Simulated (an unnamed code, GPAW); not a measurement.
# Ti2COS MXene bilayer, AB: work function by functional and basis

Wanted: work functions and dipole of Ti2COS MXene bilayer, AB, with the cost of each level.

Method: unnamed-code plane waves; layer without images along its normal, relaxation of atoms and in-plane cell, with D3(BJ) dispersion; PAW set soft_1, in the first sound run; inputs show where later runs differ, in GPAW 26.7.0 and the unnamed code.

## Step 1: Set-up

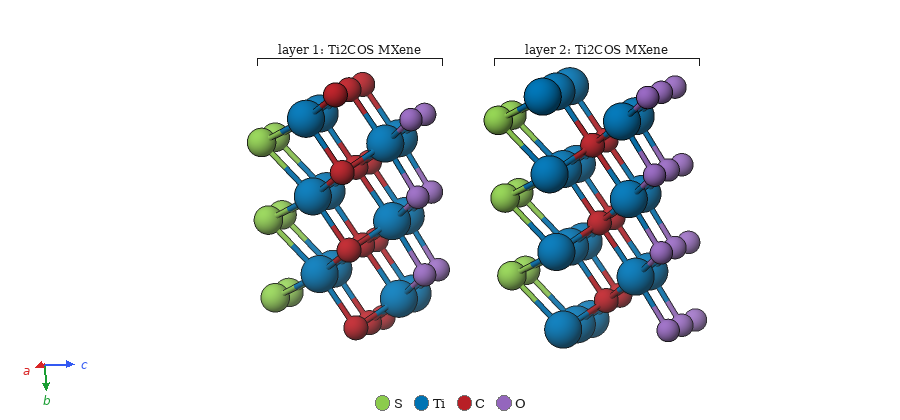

The cell as given, from the side, with the c axis across the page (sulfur green, titanium blue, carbon red, oxygen purple). 2×3×1 cells are drawn. Bonds to atoms that aren't drawn are left out. Some periodic images of atoms are drawn too.

The cell holds 10 atoms: 2 S, 4 Ti, 2 C and 2 O. Its edges and angles: a = 3.100 Å, b = 3.100 Å, c = 27.502 Å, α = 90.0°, β = 90.0°, γ = 120.0°. Regions: layer 1: Ti2COS MXene, 5 atoms (1 S, 2 Ti, 1 C and 1 O); layer 2: Ti2COS MXene, 5 atoms (1 S, 2 Ti, 1 C and 1 O). Vacuum lies along c.

## Step 2: Relaxation

Forces are removed first; all later runs use this geometry.

input.yaml

```yaml
crystal:
  lattice:
    - [3.10024, 0.0, 0.0]
    - [-1.55012, 2.6848865978, 0.0]
    - [0.0, 0.0, 27.501552243]
  atoms:
    - { symbol: S, position: [0.3333333333, 0.6666666667, 0.2545310875] }
    - { symbol: Ti, position: [0.6666666667, 0.3333333333, 0.3174720403] }
    - { symbol: C, position: [0.0, 0.0, 0.3619521517] }
    - { symbol: Ti, position: [0.3333333333, 0.6666666667, 0.4064322631] }
    - { symbol: O, position: [0.6666666667, 0.3333333333, 0.4463666637] }
    - { symbol: S, position: [0.6666666667, 0.3333333333, 0.5536333363] }
    - { symbol: Ti, position: [0.0, 0.0, 0.6165742891] }
    - { symbol: C, position: [0.3333333333, 0.6666666667, 0.6610544005] }
    - { symbol: Ti, position: [0.6666666667, 0.3333333333, 0.7055345119] }
    - { symbol: O, position: [0.0, 0.0, 0.7454689125] }
  periodic: [true, true, false]
kpoints:
  mp_grid: { grid: [12, 12, 1] }
hamiltonian:
  xc: pbe
  dispersion: d3bj
  pseudopotentials: { kind: paw, paw: { folder: soft_1 } }
scf:
  occupations: { method: fermi_dirac, width: 0.05 }
relax:
  f_tol: 0.01
  max_steps: 90
  cell: {}
```

Command:

```console
> dft run input.yaml --threads 4 --pin off --max-ram 8192MiB --backend cpu --events-out ev --progress --plain --runs-dir out
```

Numbers of over 12 decimals in the logs are rounded to 6 here.

The log of the run:

```text
Warning: crystal.periodic: the lattice vector that does not repeat stood 0.000° off the slab's normal, 27.502 Å along it as the deck builds it. The run solves the slab on a vector along the normal, 50.803 Å long, with every atom where it was (on the deck's vector they left 14.00 Å outside them, and the widest stretch free of ions among them is 2.95 Å). A fractional position that the run reports is one of the run's ce [...]
crystal.periodic: the lattice vector that does not repeat stood 0.000° off the slab's normal, 27.502 Å along it as the deck builds it. The run solves the slab on a vector along the normal, 50.803 Å long, with every atom where it was (on the deck's vector they left 14.00 Å outside them, and the widest stretch free of ions among them is 2.95 Å). A fractional position that the run reports is one of the run's cell, which [...]
Engine: dft, aarch64-unknown-linux-gnu
Pseudopotentials: kind: paw
Pseudopotential: S, paw, valence charge 6, recommended cutoff 420 eV (normal), soft_1/S.paw
Pseudopotential: Ti, paw, valence charge 12, recommended cutoff 420 eV (normal), soft_1/Ti.paw
Pseudopotential: C, paw, valence charge 4, recommended cutoff 420 eV (normal), soft_1/C.paw
Pseudopotential: O, paw, valence charge 6, recommended cutoff 420 eV (normal), soft_1/O.paw
Functional definition: PBE
  parameter kappa = 0.804
  parameter beta = 0.066725
  exchange = pbe_x(kappa = kappa, mu = beta*pi^2/3)
  correlation = pbe_c(beta = beta)
Crystal: 10 atoms, lattice volume = 422.875 Å³
Basis set: ecut = 420 eV, 8221 PW (Γ), exchange–correlation on 48×48×720 points (8 copies of the dense FFT grid, shifted against one another)
Bands: 50, of which v1, the nominal top of the filled ones, is band 40 counted from 1 (39 counted from 0)
Symmetry: 6 space group operations
Space group: P3m1 (ITA 156), of the structure as read, at distance tolerance 7.5e-5 Å
k-points: 19 of 144 (time reversal used)
Non-local potential: S, projectors of the file, l = 0: 2, l = 1: 2, l = 2: 1
Non-local potential: Ti, projectors of the file, l = 0: 3, l = 1: 2, l = 2: 3, l = 3: 1
Non-local potential: C, projectors of the file, l = 0: 2, l = 1: 2, l = 2: 1
Non-local potential: O, projectors of the file, l = 0: 2, l = 1: 2, l = 2: 1
PAW form: soft (Blöchl's): semilocal exchange-correlation on the pseudo side does not see the compensation charge
PAW one-centre angular grid: S, 110 points (default); XC on 64 Gauss nodes
PAW one-centre angular grid: Ti, 590 points (default); XC on 64 Gauss nodes
PAW one-centre angular grid: C, 110 points (default); XC on 64 Gauss nodes
PAW one-centre angular grid: O, 110 points (default); XC on 64 Gauss nodes
Initial density: superposition of atomic densities (neutral atoms: chi_scale 0, normalization atom)
Initial wavefunctions: pseudopotential atomic-orbital guess
Functional: x = pbe(κ = 0.804, μ = 0.219515), c = pbe(β = 0.066725)
SCF iter   1: F=—  HF=-13462.775496 eV  |F-HF|=—  |Δ(HF+E_count)|=         —  Δρ=9.00e-2  dr2=5.94e1  ethr=3.10e-3  ⟨swp⟩=9.6  Hψ=5615  notcnv=0  defer=8
preconditioner: auto → LDOS  [metal: Δε(μ)=0.046 eV  Ē_g=8.976 eV  σ=0.050 eV  W_gap=0.22  n_scr=32 (ndim 8)  ℏωp=12.5 eV  f_vac=0.668  D(μ)=4.81/eV (n_scr^D=22)  β→1.0]
SCF iter   2: F=—  HF=-13469.625303 eV  |F-HF|=—  |Δ(HF+E_count)|=    6.85e0  Δρ=1.74e-1  dr2=1.58e2  ethr=3.10e-3  ⟨swp⟩=8.0  Hψ=3825  notcnv=0  defer=64  recentre
SCF iter   3: F=—  HF=-13453.502858 eV  |F-HF|=—  |Δ(HF+E_count)|=    1.61e1  Δρ=3.71e-2  dr2=9.02e0  ethr=3.10e-3  ⟨swp⟩=8.4  Hψ=3657  notcnv=0  defer=8
SCF iter   4: F=—  HF=-13452.368525 eV  |F-HF|=—  |Δ(HF+E_count)|=    1.13e0  Δρ=1.88e-2  dr2=2.14e0  ethr=3.10e-3  ⟨swp⟩=3.3  Hψ=1658  notcnv=0  defer=59
SCF iter   5: F=—  HF=-13452.077424 eV  |F-HF|=—  |Δ(HF+E_count)|=   2.91e-1  Δρ=6.80e-3  dr2=2.87e-1  ethr=2.67e-3  ⟨swp⟩=4.3  Hψ=1875  notcnv=0  defer=63
SCF iter   6: F=—  HF=-13452.048899 eV  |F-HF|=—  |Δ(HF+E_count)|=   2.85e-2  Δρ=2.58e-3  dr2=6.27e-2  ethr=3.59e-4  ⟨swp⟩=5.6  Hψ=2254  notcnv=0  defer=65
SCF iter   7: F=—  HF=-13452.043007 eV  |F-HF|=—  |Δ(HF+E_count)|=   5.89e-3  Δρ=9.14e-4  dr2=4.50e-3  ethr=7.83e-5  ⟨swp⟩=3.6  Hψ=1825  notcnv=0  defer=59
SCF iter   8: F=—  HF=-13452.042553 eV  |F-HF|=—  |Δ(HF+E_count)|=   4.55e-4  Δρ=1.70e-4  dr2=5.32e-4  ethr=5.62e-6  ⟨swp⟩=3.1  Hψ=1947  notcnv=0  defer=58
SCF iter   9: F=—  HF=-13452.042525 eV  |F-HF|=—  |Δ(HF+E_count)|=   2.72e-5  Δρ=8.73e-5  dr2=4.75e-5  ethr=6.65e-7  ⟨swp⟩=2.9  Hψ=1707  notcnv=0  defer=58
SCF iter  10: F=—  HF=-13452.042584 eV  |F-HF|=—  |Δ(HF+E_count)|=   5.84e-5  Δρ=2.69e-5  dr2=2.51e-6  ethr=5.94e-8  ⟨swp⟩=3.0  Hψ=1764  notcnv=0  defer=58
SCF iter  11: F=—  HF=-13452.042584 eV  |F-HF|=—  |Δ(HF+E_count)|=   3.80e-7  Δρ=9.38e-6  dr2=2.56e-7  ethr=3.14e-9  ⟨swp⟩=3.1  Hψ=2051  notcnv=0  defer=58
SCF iter  12: F=-13452.042585 eV  HF=-13452.042585 eV  |F-HF|=8.88e-8  |Δ(HF+E_count)|=   3.01e-7  Δρ=2.91e-6  dr2=3.00e-8  ethr=1.25e-10  ⟨swp⟩=7.0  Hψ=4312  notcnv=0
SCF 1 converged in 12 iterations: F = -13452.042585 eV  dr2 = 3.00e-8
  greatest PAW one-centre occupation: 0.999 electrons in one spin orbital (limit 2), on the Ti atom at site 8 (counted from 0), in its partial waves of l = 0
relax step   1: F+E_penalty+E_count = -13452.04258462 eV  Δ(F+E_penalty+E_count) = +0.000e0 eV  max|allowed force component| = 3.349e0 eV/Å  Δτ_max = 0.0000 Å  P = -14.779 N/m  Ω = 422.875 Å³  fix = [c, alpha, beta]  reactions: c -0.000 N/m  (12 SCF iters, dr2 threshold 1.00e-7 eV, accepted)
Crystal: 10 atoms, lattice volume = 419.681 Å³
Basis set: ecut = 420 eV, 8149 PW (Γ), exchange–correlation on 48×48×720 points (8 copies of the dense FFT grid, shifted against one another)
Initial density: handed on by an earlier stage of this run
Initial wavefunctions: those handed on with the density
iter 1 solved again at ethr=2.37e-3 eV; its pass at ethr=3.10e-3 eV (dr2=1.89e0 eV) is discarded
SCF iter   1: F=—  HF=-13453.111337 eV  |F-HF|=—  |Δ(HF+E_count)|=         —  Δρ=9.30e-3  dr2=1.93e0  ethr=2.37e-3  ⟨swp⟩=1.6  Hψ=6785  notcnv=0
preconditioner: auto → LDOS  [metal: Δε(μ)=0.035 eV  Ē_g=7.709 eV  σ=0.050 eV  W_gap=0.18  n_scr=32 (ndim 8)  ℏωp=12.6 eV  f_vac=0.680  D(μ)=1.72/eV (n_scr^D=12)  β→1.0]
SCF iter   2: F=—  HF=-13453.091454 eV  |F-HF|=—  |Δ(HF+E_count)|=   1.99e-2  Δρ=1.10e-2  dr2=1.01e0  ethr=2.37e-3  ⟨swp⟩=4.4  Hψ=2572  notcnv=0  defer=32
SCF iter   3: F=—  HF=-13452.931273 eV  |F-HF|=—  |Δ(HF+E_count)|=   1.60e-1  Δρ=2.64e-3  dr2=6.11e-2  ethr=1.26e-3  ⟨swp⟩=3.5  Hψ=1955  notcnv=0  defer=58
[...]
relax step   4: F+E_penalty+E_count = -13452.97742795 eV  Δ(F+E_penalty+E_count) = -3.511e-2 eV  max|allowed force component| = 1.219e-1 eV/Å  Δτ_max = 0.0989 Å  P = +0.047 N/m  Ω = 417.091 Å³  energy of the carried Pulay correction = +2.339e-3 eV  fix = [c, alpha, beta]  reactions: c +0.000 N/m  (7 SCF iters, dr2 threshold 1.00e-6 eV, accepted)
[...]
relax step   5: F+E_penalty+E_count = -13452.97877626 eV  Δ(F+E_penalty+E_count) = -1.348e-3 eV  max|allowed force component| = 6.709e-2 eV/Å  Δτ_max = 0.0147 Å  P = -0.141 N/m  Ω = 416.741 Å³  energy of the carried Pulay correction = +2.481e-3 eV  fix = [c, alpha, beta]  reactions: c -0.000 N/m  (6 SCF iters, dr2 threshold 9.29e-7 eV, accepted)
[...]
relax step   6: F+E_penalty+E_count = -13452.97906132 eV  Δ(F+E_penalty+E_count) = -2.851e-4 eV  max|allowed force component| = 7.843e-3 eV/Å  Δτ_max = 0.0025 Å  P = +0.055 N/m  Ω = 416.520 Å³  energy of the carried Pulay correction = +2.571e-3 eV  fix = [c, alpha, beta]  reactions: c +0.000 N/m  (5 SCF iters, dr2 threshold 2.81e-7 eV, accepted)
[...]
relax step   7: F+E_penalty+E_count = -13452.97901744 eV  Δ(F+E_penalty+E_count) = +4.388e-5 eV  max|allowed force component| = 4.170e-3 eV/Å  Δτ_max = 0.0006 Å  P = -0.031 N/m  Ω = 416.638 Å³  energy of the carried Pulay correction = +2.523e-3 eV  fix = [c, alpha, beta]  reactions: c -0.000 N/m  (7 SCF iters, dr2 threshold 1.35e-9 eV, accepted)
[...]
relax step   8: F+E_penalty+E_count = -13452.97673135 eV  Δ(F+E_penalty+E_count) = +2.286e-3 eV  max|allowed force component| = 3.653e-3 eV/Å  Δτ_max = 0.0000 Å  P = -0.092 N/m  Ω = 416.638 Å³  fix = [c, alpha, beta]  reactions: c -0.000 N/m  stress off target by 9.15e-2 N/m on what of the cell is left free  SCF on the basis re-selected at this cell (its energy is not comparable with the rows above)  (8 SCF iters)
[...]
relax step   9: F+E_penalty+E_count = -13452.97679066 eV  Δ(F+E_penalty+E_count) = -5.930e-5 eV  max|allowed force component| = 6.531e-4 eV/Å  Δτ_max = 0.0006 Å  P = +0.003 N/m  Ω = 416.504 Å³  energy of the carried Pulay correction = +5.162e-5 eV  fix = [c, alpha, beta]  reactions: c +0.000 N/m  (6 SCF iters, dr2 threshold 3.79e-9 eV, accepted)
iter 1 solved again at ethr=3.17e-7 eV; its pass at ethr=3.10e-3 eV (dr2=2.54e-4 eV) is discarded
SCF iter   1: F=—  HF=-13452.976714 eV  |F-HF|=—  |Δ(HF+E_count)|=         —  Δρ=2.00e-6  dr2=4.41e-8  ethr=3.17e-7  ⟨swp⟩=6.3  Hψ=10312  notcnv=0
eigensolver tolerance schedule: the retry pair's looser diagonalisation over-reported the residual by 5751.77 of it (diagonalisation noise at 1.43 of the residual, at the tolerance the schedule requests for it); recorded, not acted on — ethr = c·dr2/N_el stays at c = 1.0e-1
SCF iter   2: F=—  HF=-13452.976758 eV  |F-HF|=—  |Δ(HF+E_count)|=   4.40e-5  Δρ=3.29e-6  dr2=1.53e-7  ethr=5.52e-11  ⟨swp⟩=6.0  Hψ=3746  notcnv=0
SCF iter   3: F=—  HF=-13452.976758 eV  |F-HF|=—  |Δ(HF+E_count)|=   1.67e-8  Δρ=1.23e-6  dr2=1.72e-8  ethr=5.52e-11  ⟨swp⟩=3.1  Hψ=1604  notcnv=0
SCF iter   4: F=—  HF=-13452.976758 eV  |F-HF|=—  |Δ(HF+E_count)|=   2.64e-9  Δρ=8.27e-7  dr2=8.25e-9  ethr=2.16e-11  ⟨swp⟩=2.6  Hψ=1485  notcnv=0
SCF iter   5: F=—  HF=-13452.976758 eV  |F-HF|=—  |Δ(HF+E_count)|=  4.84e-10  Δρ=5.93e-7  dr2=4.37e-9  ethr=1.03e-11  ⟨swp⟩=1.8  Hψ=1243  notcnv=0
SCF iter   6: F=—  HF=-13452.976758 eV  |F-HF|=—  |Δ(HF+E_count)|=  9.28e-11  Δρ=2.27e-7  dr2=4.29e-10  ethr=5.46e-12  ⟨swp⟩=2.7  Hψ=1462  notcnv=0
SCF iter   7: F=—  HF=-13452.976758 eV  |F-HF|=—  |Δ(HF+E_count)|=  3.27e-11  Δρ=5.66e-8  dr2=4.36e-11  ethr=1.00e-12  ⟨swp⟩=3.3  Hψ=1951  notcnv=0
SCF iter   8: F=—  HF=-13452.976758 eV  |F-HF|=—  |Δ(HF+E_count)|=  8.73e-11  Δρ=6.24e-8  dr2=4.47e-11  ethr=1.00e-12  ⟨swp⟩=9.9  Hψ=5788  notcnv=0
SCF iter   9: F=-13452.976758 eV  HF=-13452.976758 eV  |F-HF|=1.75e-10  |Δ(HF+E_count)|=  2.15e-10  Δρ=7.77e-9  dr2=4.24e-13  ethr=1.00e-12  ⟨swp⟩=8.1  Hψ=5668  notcnv=0
SCF 10 converged in 9 iterations: F = -13452.976758 eV  dr2 = 4.24e-13
relax step  10: F+E_penalty+E_count = -13452.97675800 eV  Δ(F+E_penalty+E_count) = +3.266e-5 eV  max|allowed force component| = 6.305e-4 eV/Å  Δτ_max = 0.0000 Å  P = +0.002 N/m  Ω = 416.504 Å³  fix = [c, alpha, beta]  reactions: c +0.000 N/m  stress off target by 2.21e-3 N/m on what of the cell is left free  SCF on the basis re-selected at this cell (its energy is not comparable with the rows above)  (9 SCF iters)
basis re-selected at this cell: Δ(F+E_penalty+E_count) = +3.266e-5 eV, ΔP = -0.000 N/m vs the last step (what re-selecting the basis moved, of the pressure what is left beyond the Pulay correction that the steps carried, after the strain that the cell walked since its last selection, with what the two solves' SCF thresholds leave and, on support functions, any second-order correction that the steps lacked; it is no m [...]
SCF converged after 9 iterations
Free energy (F): -13452.976758 eV
Harris-Foulkes:  -13452.976758 eV  (|F-HF|=1.75e-10)
Internal energy: -13452.959498 eV  (E = F + TS)
E sigma→0 (E₀):  -13452.968128 eV
Entropy (-TS):   -0.017260 eV (-1.726 meV/atom)
Fermi energy:    -5.788427 eV
--- Per-component energies (eV) ---
  E_band       = -2011.216970
  E_kinetic    = 1842.550176
  E_local      = -543972.581393  (includes V_loc(G=0)·N_el)
  E_nonlocal   = 456.833689
  E_hartree    = 270760.816140
  E_xc         = -884.884698
  E_vxc        = -1053.014838  (∫ρ·V_xc dr)
  E_paw        = -5904.926817  (= ΣΔE_a)
  E_vpaw       = -806.638201  (= ΣTr[D̂ρ^β])
  E_aug_tail   = 0.001287  (compensation charges beyond the density's cutoff)
  E_ewald      = 264252.438611
  E_disp       = -3.206492  (pairwise vdW)
  E_smearing   = -0.017260  (= −TS)
  E_closure    = -0.000000  (closes the sum)
  Σ components = -13452.976758   (vs F -13452.976758, Δ=0.00e0)
--- Forces (eV/Å), atoms counted from 1 ---
  atom   1  S      0.00000000     0.00000000    -0.00002596
  atom   2  Ti     0.00000000    -0.00000000     0.00027453
  atom   3  C     -0.00000000     0.00000000     0.00003930
  atom   4  Ti    -0.00000000    -0.00000000    -0.00020606
  atom   5  O     -0.00000000    -0.00000000     0.00011365
  atom   6  S     -0.00000000     0.00000000    -0.00042602
  atom   7  Ti     0.00000000    -0.00000000     0.00044872
  atom   8  C      0.00000000     0.00000000     0.00029955
  atom   9  Ti    -0.00000000    -0.00000000    -0.00063078
  atom  10  O      0.00000000    -0.00000000     0.00011062
  max |Σ_I F_I| component: 2.46e-6 eV/Å
--- 2D stress c σ (N/m, compression-positive) ---
        0.002207       0.000000       0.000000
        0.000000       0.002207       0.000000
        0.000000       0.000000       0.000000
  P = ½ c Tr σ = 0.0022 N/m
--- Relaxed structure (8 steps of the walk, 8 accepted, 2 SCFs on fresh bases) ---
  F+E_penalty+E_count = -13452.97675800 eV   max|allowed force component| = 6.305e-4 eV/Å   (the final SCF, on the basis selected at the relaxed cell)
  cell:  # Å, volume = 416.5042 Å³
    - [3.076800, 0, 0]
    - [-1.538400, 2.664587, 0]
    - [0, 0, 50.803104]
  atoms:
    - { symbol: S, position: [0.333333, 0.666667, 0.141428] }
    - { symbol: Ti, position: [0.666667, 0.333333, 0.172945] }
    - { symbol: C, position: [1.7406993588062462e-17, -2.0697164054729013e-17, 0.196241] }
    - { symbol: Ti, position: [0.333333, 0.666667, 0.222209] }
    - { symbol: O, position: [0.666667, 0.333333, 0.239438] }
    - { symbol: S, position: [0.666667, 0.333333, 0.301377] }
    - { symbol: Ti, position: [1.6948434814660854e-17, -2.161428160153223e-17, 0.332767] }
    - { symbol: C, position: [0.333333, 0.666667, 0.356124] }
    - { symbol: Ti, position: [0.666667, 0.333333, 0.382061] }
    - { symbol: O, position: [1.5867108830198985e-17, -2.377693357045597e-17, 0.399454] }
```

Run time: 2.1 min. Hardware: 4 threads of Arm Neoverse V1, shared host; peak memory 0.96 GiB; 7.8 min of CPU time.

This run has no spin polarisation, although Ti can carry a moment.

The steps of the relaxation:

```tsv
step	energy less that of the first step (eV)	largest force component (eV/Å)	volume (Å³)
1	0.0000	3.3495	422.87
2	-0.8806	1.1488	419.68
3	-0.8997	0.5634	411.60
4	-0.9348	0.1219	417.09
5	-0.9362	0.0671	416.74
6	-0.9365	0.0078	416.52
7	-0.9364	0.0042	416.64
8*	-0.9341	0.0037	416.64
9	-0.9342	0.0007	416.50
10*	-0.9342	0.0006	416.50
```

Relaxation steps marked * repeat the geometry before them on a plane-wave basis chosen anew for their cell, so energy and pressure can jump there.

Forces are held to the 6 operations that the run works with; a distortion that breaks them can't arise in this run.

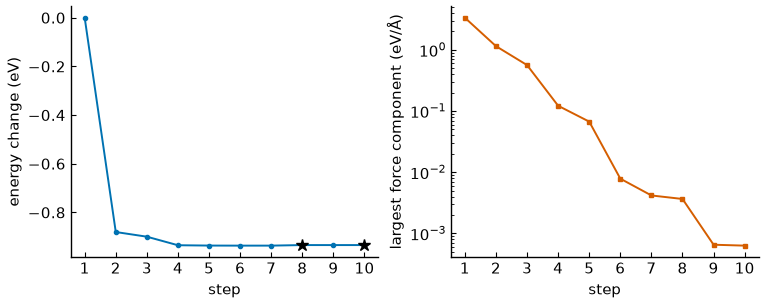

Energy and largest force along the relaxation. Stars mark steps on a basis chosen anew.

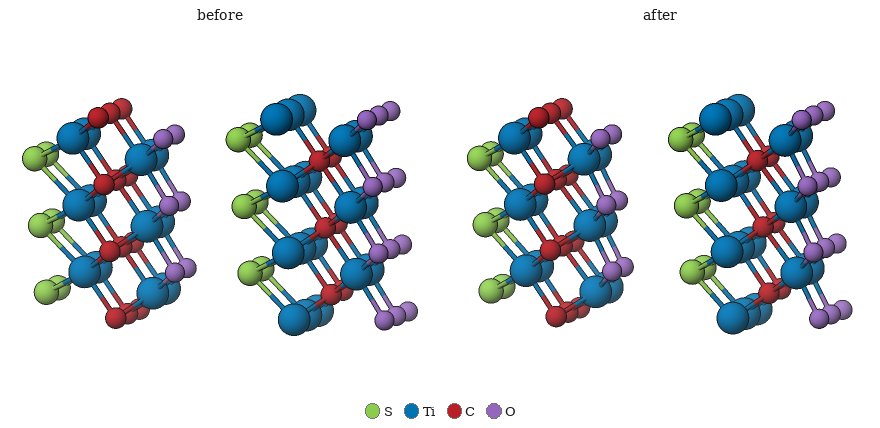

Before and after, at one scale. Bonds to atoms that aren't drawn are left out.

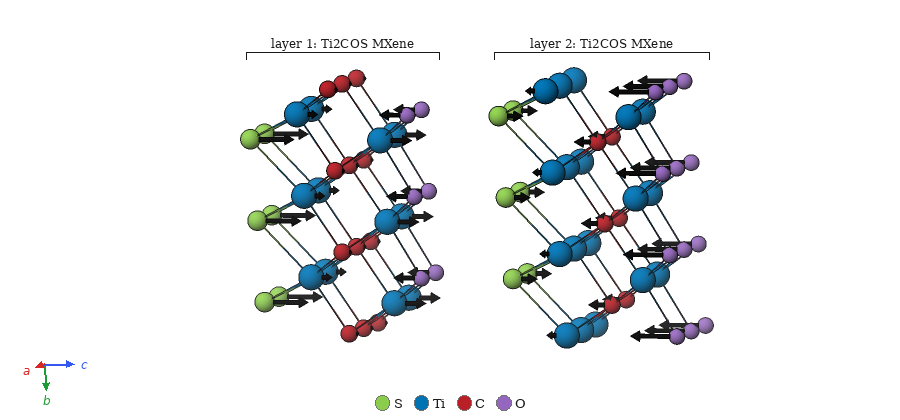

Displacements in the relaxation, exaggerated, measured against the changing cell; the longest in the cell stands for 0.21 Å. Bonds to atoms that aren't drawn are left out. 2×3×1 cells are drawn. Some periodic images of atoms are drawn too.

```tsv
cell as run	before	after	change
a (Å)	3.100	3.077	-0.8 %
b (Å)	3.100	3.077	-0.8 %
```

The atoms that moved most (Å, along periodic axes as changes of fractional coordinates times the final cell, across vacuum about the mean position):

```tsv
atom	dx	dy	dz	length
O10	0.000	0.000	-0.208	0.208
S1	0.000	0.000	0.185	0.185
O5	0.000	0.000	-0.112	0.112
Ti4	0.000	0.000	0.111	0.111
C8	0.000	0.000	-0.088	0.088
S6	0.000	0.000	0.085	0.085
Ti2	0.000	0.000	0.055	0.055
Ti7	0.000	0.000	-0.051	0.051
```

This step gave:

```yaml
free_energy: -13452.9768 eV
smearing_term_ts: 0.01726 eV
symmetry_operations: 6
```

The relaxation lowered the energy of the cell by 0.934 eV.

[end of part 1 of 3]

[Logs are printed without paths, hosts, clocks, repeated set-up lines and the standing remarks that a program may print on its own settings, such as how far it seeks lower states.]

[Hosts, paths, dates, database ids (printed as entryN), source tags and the programs' standing remarks are cut or masked in the printed files.]
